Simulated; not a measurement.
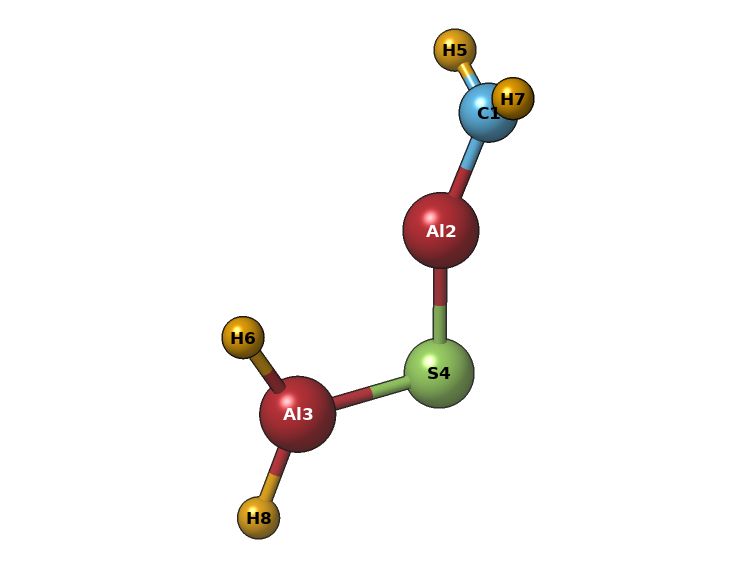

Numbered structure. The computed structure is the end point of a PBE0-D4/def2-TZVP optimisation. No frequency run is at hand to confirm it as a minimum.

> Describe the coordination of atom 4.

S4 has 2 neighbours (Al2 at 2.16, Al3 at 2.19 Å); the arrangement is bent.

> How are the neighbours of atom 2 arranged?

Al2 has 2 neighbours (C1 at 1.80, S4 at 2.16 Å); the arrangement is bent.

> Describe the coordination of atom 3.

Al3 has 3 neighbours (S4 at 2.19, H6 at 1.58, H8 at 1.58 Å); the arrangement is trigonal planar.

> What is the dihedral angle C1–Al2–S4–Al3?

180° in size, that is anti.

The PBE0-D4/def2-TZVP run behind this (8 atoms in its input) needed 45 s of wall time on 2 threads of Arm Neoverse V1. The host was shared, and the program was a development build.
